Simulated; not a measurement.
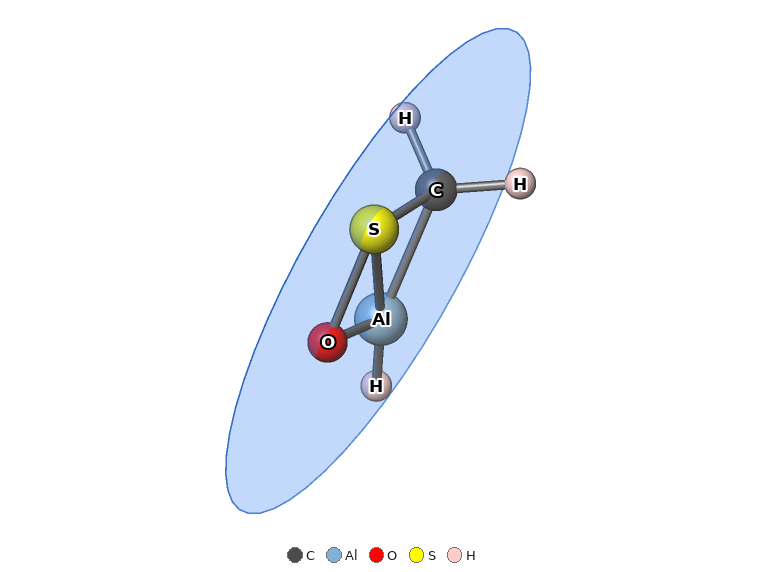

All proper rotation axes (lines) and mirror planes (discs) of the structure are drawn in. Atoms fade into the background with distance from the viewer. Computed geometry: PBE-D4/def2-SVP optimisation. No frequency run is at hand to confirm it as a minimum.

Q: Name the symmetry elements and the point group.

A: It has 1 mirror plane. Point group Cs. The group has 2 operations. The geometry is achiral, and symmetry allows a dipole moment.

The run behind this (7 atoms in its input) needed 11 s on 2 threads of Arm Neoverse V2. The host was shared with other jobs. The program was a development build.
